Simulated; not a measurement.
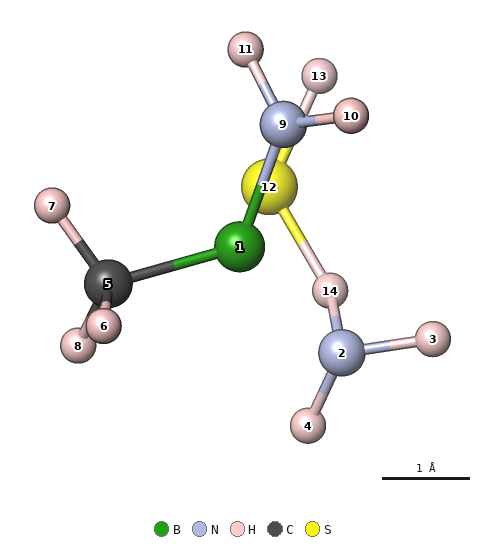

Figure 1. The input geometry (ball-and-stick view, seen at a tilt; atoms are numbered from 1 in the order of the input). Bond lengths as drawn: B–C 1.60 Å, B–N 1.55 Å, C–H 1.11 Å, H–N 1.06 to 1.15 Å and H–S 1.40 to 1.42 Å.

**CH$_{9}$BN$_{2}$S: geometry relaxation (part 1 of 2)**

CH$_{9}$BN$_{2}$S, computed with RKS PBE/def2-SVP.

The input holds or restrains some coordinates. It belongs to a series of runs on one base structure; here: pulled along the bonds that form and break, towards end A. Figures and captions count atoms from 1; the log counts them from 0 in places.

What the program printed
```
The last accepted step is kept in [file] (removed where the run ends without a failure and the disk answers)
Engine: dft, x86_64-unknown-linux-gnu
Functional definition: PBE
  parameter kappa = 0.804
  parameter beta = 0.06672455060314922
  exchange = pbe_x(kappa = kappa, mu = beta*pi^2/3)
  correlation = pbe_c(beta = beta)
1383 factors; their error is unknown
mean field evaluation 1: about -15638.0546 eV, gradient 8.9e1 eV
mean field evaluation 2: about -15564.0451 eV, gradient 1.7e2 eV
mean field evaluation 4: about -15654.6692 eV, gradient 1.4e1 eV
mean field evaluation 8: about -15655.1957 eV, gradient 3.1e-1 eV
mean field evaluation 16: about -15655.1284 eV, gradient 2.3e-3 eV
mean field -15655.12841592 eV, -575.3153578577 hartree, gradient 2.3e-5 eV, S^2 0.000000; 0 other end points of the search recorded, 0 dependent functions left out
the calculation of the forces begins
reference -15655.12845322 eV, -575.3153592287 hartree; 25, 25 occupied and 94, 94 virtual orbitals, 1383 factors
relax step   1: F+E_penalty+E_count = -15655.12841592 eV  Δ(F+E_penalty+E_count) = +0.000e0 eV  max|allowed force component| = 6.238e0 eV/Å  E_restraint = 32.48526138 eV  max|allowed force component, restraints' pulls added| = 3.351e1 eV/Å  Δτ_max = 0.0000 Å  (30 SCF iters, accepted)
  distance B 0 - S 11 = 2.1900 Å
  distance H 13 - N 1 = 1.1497 Å
  distance B 0 - N 1 = 1.9000 Å
  distance H 13 - S 11 = 1.4194 Å
these checks for a lower state are left out or cut short: starts, cluster_reference, orbital_swaps, neighbouring_geometries, increment
1383 factors; their error is unknown
mean field -15655.82092501 eV, -575.3408070977 hartree, gradient 9.0e-6 eV, S^2 0.000000; 0 other end points of the search recorded, 0 dependent functions left out
[... from here on the field's lines of each further geometry are left out, up to the last ...]
relax step   2: F+E_penalty+E_count = -15655.82092501 eV  Δ(F+E_penalty+E_count) = -6.925e-1 eV  max|allowed force component| = 3.979e0 eV/Å  E_restraint = 17.19935171 eV  max|allowed force component, restraints' pulls added| = 2.399e1 eV/Å  Δτ_max = 0.1948 Å  (35 SCF iters, accepted)
relax step   3: F+E_penalty+E_count = -15656.41105233 eV  Δ(F+E_penalty+E_count) = -5.901e-1 eV  max|allowed force component| = 2.704e0 eV/Å  E_restraint = 5.52932759 eV  max|allowed force component, restraints' pulls added| = 1.321e1 eV/Å  Δτ_max = 0.1950 Å  (35 SCF iters, accepted)
relax step   4: F+E_penalty+E_count = -15657.36001835 eV  Δ(F+E_penalty+E_count) = -9.490e-1 eV  max|allowed force component| = 2.589e0 eV/Å  E_restraint = 0.56682497 eV  max|allowed force component, restraints' pulls added| = 5.318e0 eV/Å  Δτ_max = 0.1946 Å  (36 SCF iters, accepted)
relax step   5: F+E_penalty+E_count = -15658.70395615 eV  Δ(F+E_penalty+E_count) = -1.344e0 eV  max|allowed force component| = 1.486e0 eV/Å  E_restraint = 0.01767572 eV  max|allowed force component, restraints' pulls added| = 1.478e0 eV/Å  Δτ_max = 0.1948 Å  (30 SCF iters, accepted)
relax step   6: F+E_penalty+E_count = -15659.27613723 eV  Δ(F+E_penalty+E_count) = -5.722e-1 eV  max|allowed force component| = 1.052e0 eV/Å  E_restraint = 0.03731989 eV  max|allowed force component, restraints' pulls added| = 1.052e0 eV/Å  Δτ_max = 0.1947 Å  (29 SCF iters, accepted)
relax step   7: F+E_penalty+E_count = -15659.51246871 eV  Δ(F+E_penalty+E_count) = -2.363e-1 eV  max|allowed force component| = 1.057e0 eV/Å  E_restraint = 0.04364484 eV  max|allowed force component, restraints' pulls added| = 6.391e-1 eV/Å  Δτ_max = 0.2000 Å  (28 SCF iters, accepted)
relax step   8: F+E_penalty+E_count = -15659.63807106 eV  Δ(F+E_penalty+E_count) = -1.256e-1 eV  max|allowed force component| = 1.227e0 eV/Å  E_restraint = 0.05848842 eV  max|allowed force component, restraints' pulls added| = 8.946e-1 eV/Å  Δτ_max = 0.1999 Å  (29 SCF iters, accepted)
relax step   9: F+E_penalty+E_count = -15659.71229877 eV  Δ(F+E_penalty+E_count) = -7.423e-2 eV  max|allowed force component| = 1.538e0 eV/Å  E_restraint = 0.04872028 eV  max|allowed force component, restraints' pulls added| = 4.340e-1 eV/Å  Δτ_max = 0.2000 Å  (28 SCF iters, accepted)
relax step  10: F+E_penalty+E_count = -15659.74734547 eV  Δ(F+E_penalty+E_count) = -3.505e-2 eV  max|allowed force component| = 1.617e0 eV/Å  E_restraint = 0.05010163 eV  max|allowed force component, restraints' pulls added| = 1.567e-1 eV/Å  Δτ_max = 0.1825 Å  (28 SCF iters, accepted)
relax step  11: F+E_penalty+E_count = -15659.76655706 eV  Δ(F+E_penalty+E_count) = -1.921e-2 eV  max|allowed force component| = 1.793e0 eV/Å  E_restraint = 0.05498745 eV  max|allowed force component, restraints' pulls added| = 1.624e-1 eV/Å  Δτ_max = 0.1576 Å  (28 SCF iters, accepted)
the calculation of the forces begins
reference -15659.77176298 eV, -575.4859977149 hartree; 25, 25 occupied and 94, 94 virtual orbitals, 1383 factors
relax step  12: F+E_penalty+E_count = -15659.77172674 eV  Δ(F+E_penalty+E_count) = -5.170e-3 eV  max|allowed force component| = 1.652e0 eV/Å  E_restraint = 0.05521349 eV  max|allowed force component, restraints' pulls added| = 8.600e-2 eV/Å  Δτ_max = 0.1331 Å  (29 SCF iters, accepted)
```

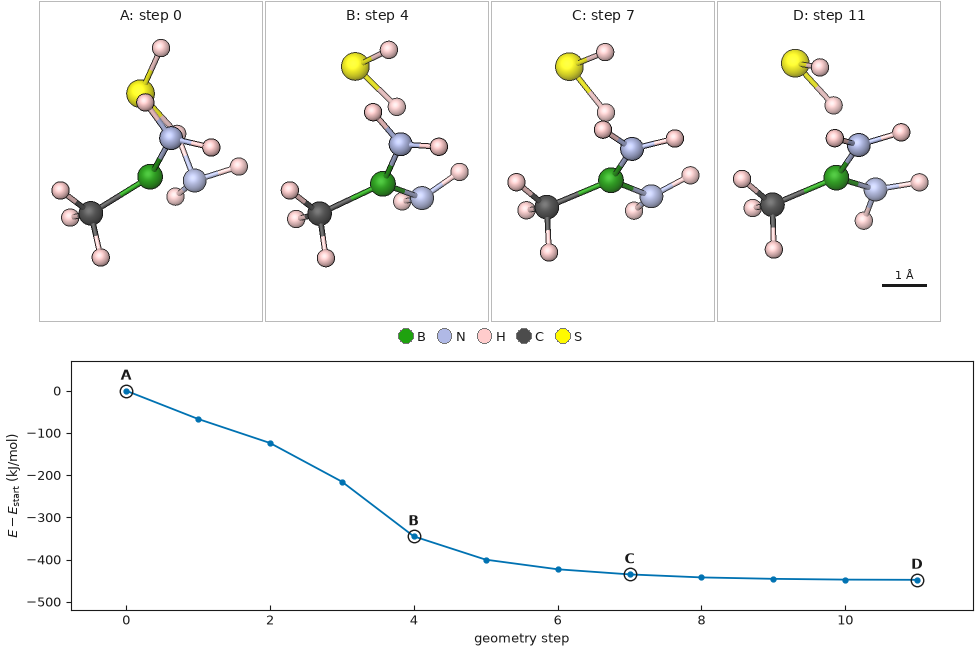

Figure 2. Frames of the restrained relaxation (ball-and-stick view, seen at a tilt) above the curves, on which the letters mark them (the first geometry is step 0 here and step 1 in the log).

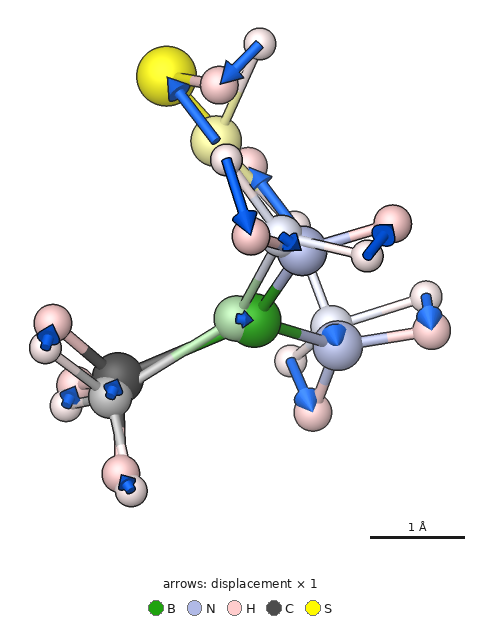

Figure 3. Start (faint) and end (solid) with the displacements as blue arrows, at true length (ball-and-stick view, seen at a tilt). The two geometries are laid on each other by the best rigid fit. S12 moves most after the best rigid fit: 0.95 Å. By element the largest moves are S 0.95 Å, H 0.94 Å, N 0.44 Å, C 0.26 Å, B 0.20 Å. Among the contacts that change: N2–H14 1.150 → 2.258 Å, B1–N2 1.900 → 1.495 Å, B1–N9 1.550 → 1.426 Å, N2–H3 1.060 → 1.020 Å. Bonds break: N2–H14 (1.15 → 2.26 Å). Among the angles that change: H13–S12–H14 124.2° → 89.5°, H10–N9–H11 120.0° → 112.7°, B1–N9–H10 120.0° → 124.7°. Over 11 geometry steps the energy falls by 448.0 kJ/mol. Largest force component: 6.2 eV/Å at the start, 1.7 eV/Å at the end. (Atoms are counted from 1 in the order of the input.)

```
  distance B 0 - S 11 = 3.1114 Å
  distance H 13 - N 1 = 2.2580 Å
  distance B 0 - N 1 = 1.4952 Å
  distance H 13 - S 11 = 1.3852 Å
1383 factors; their error is unknown
mean field -15659.77172674 eV, -575.4859963830 hartree, gradient 1.6e-5 eV, S^2 0.000000; 1 other end points of the search recorded, 0 dependent functions left out
the calculation of the forces begins
reference -15659.77176298 eV, -575.4859977149 hartree; 25, 25 occupied and 94, 94 virtual orbitals, 1383 factors
Total energy: -15659.77176298 eV, -575.4859977149 hartree
Atom 0 at    -0.085741    -0.093750     0.141471 Å, force     0.136831    -0.812775     1.437407 eV/Å
Atom 1 at    -0.055589    -0.345706     1.615011 Å, force     0.005230     0.351568    -1.651995 eV/Å
Atom 2 at    -0.840710    -0.765929     2.113061 Å, force     0.014403    -0.017574     0.010898 eV/Å
Atom 3 at     0.841417    -0.502737     2.073569 Å, force    -0.031119     0.022492     0.036927 eV/Å
Atom 4 at     1.265722     0.189386    -0.644754 Å, force    -0.075264     0.053160     0.053589 eV/Å
Atom 5 at     1.737784    -0.769788    -0.949663 Å, force     0.009271    -0.042225     0.020053 eV/Å
Atom 6 at     1.105080     0.778059    -1.570724 Å, force    -0.008589     0.010360     0.017303 eV/Å
Atom 7 at     2.003931     0.741756    -0.029128 Å, force    -0.004216    -0.009394    -0.010640 eV/Å
Atom 8 at    -1.330941    -0.197048    -0.546735 Å, force    -0.038067    -0.021450    -0.038370 eV/Å
Atom 9 at    -2.200639    -0.526193    -0.128241 Å, force     0.013118     0.007600     0.048678 eV/Å
Atom 10 at    -1.394271    -0.098052    -1.558298 Å, force     0.028920     0.024783    -0.018330 eV/Å
Atom 11 at    -0.609252     2.919553     0.713121 Å, force    -0.015368     0.224017     0.365871 eV/Å
Atom 12 at    -1.398934     2.093291    -0.028211 Å, force     0.016770    -0.019355     0.017471 eV/Å
Atom 13 at    -0.390957     1.887257     1.610620 Å, force    -0.051920     0.228793    -0.288861 eV/Å
Dipole moment:    -0.248904    -0.621190     0.028028 e Å
```

Trajectory as extended XYZ (Å, eV, eV/Å), 8 of the 12 frames kept, from step=1 to step=12
```
14
Properties=species:S:1:pos:R:3:forces:R:3 step=1 energy=-15655.12842
B     0.0000    0.0000    0.0000   -2.6983   3.1548  -0.2934
N     0.0000    0.0000    1.9000    0.9123  -2.0568   0.2558
H    -0.8770   -0.2713    2.4300    1.5494  -0.3678  -0.2282
H     0.8770    0.2713    2.4300   -0.9348  -1.4467  -0.1994
C     1.3856    0.0000   -0.8000   -0.2210  -0.2911   1.2502
H     1.7152   -1.0462   -0.9702    0.1884   0.0085  -0.1235
H     1.2491    0.5080   -1.7774   -0.0709  -0.1050   0.1593
H     2.1552    0.5381   -0.2082    0.2408  -0.1184  -0.1961
N    -1.3423    0.0000   -0.7750    0.0322  -2.8915   0.4472
H    -2.0112   -0.8164   -0.6764    0.7851   1.2479  -0.7866
H    -1.5914    0.8164   -1.4036    0.2485  -1.5702   1.1322
S    -0.6372    1.9782    0.6906   -0.4672   6.2383  -3.5032
H    -1.9264    2.2463    0.2151    0.8099  -0.2974   0.2656
H    -0.3497    1.0857    1.7562   -0.3745  -1.5046   1.8200
14
Properties=species:S:1:pos:R:3:forces:R:3 step=3 energy=-15656.41105
B     0.0327   -0.2182    0.0619   -1.8134   2.6978   0.8895
N     0.0934   -0.3143    1.7822   -0.7013   0.6017  -0.0410
H    -0.8325   -0.2816    2.4002    2.1775  -0.4035  -1.8664
H     0.8493    0.2346    2.3986   -1.5499  -1.8022  -2.0426
C     1.3795   -0.0067   -0.7805   -0.3993  -0.1980   0.7839
H     1.7226   -1.0461   -0.9735    0.3510  -0.0244  -0.1551
H     1.2445    0.5028   -1.7681   -0.2248  -0.2699   0.4366
H     2.1591    0.5348   -0.2090    0.1725  -0.1681  -0.0065
N    -1.3147   -0.0374   -0.7482    1.2057  -1.5379   1.3729
H    -2.0094   -0.8043   -0.6827    0.0848   0.7422  -0.1081
H    -1.5734    0.7787   -1.3791    0.8744  -1.6730   0.8994
S    -0.6933    2.3432    0.7491    0.9438   2.7042  -0.0223
H    -1.9388    2.2426    0.2236   -0.1666  -0.5464   0.6422
H    -0.4721    1.3818    1.7367   -0.9544  -0.1225  -0.7827
```

The PBE/def2-SVP relaxation behind this (14 atoms in its input) needed 10 s on 4 threads of Intel Xeon 6975P-C (Granite Rapids), with a peak memory of 0.18 GiB. Command: `dft run input.yaml --threads 4 --pin off --max-ram 5120MiB --backend cpu --events-out ev --progress --plain --runs-dir out`. The host was shared, so the time is rough. The program was a development build.
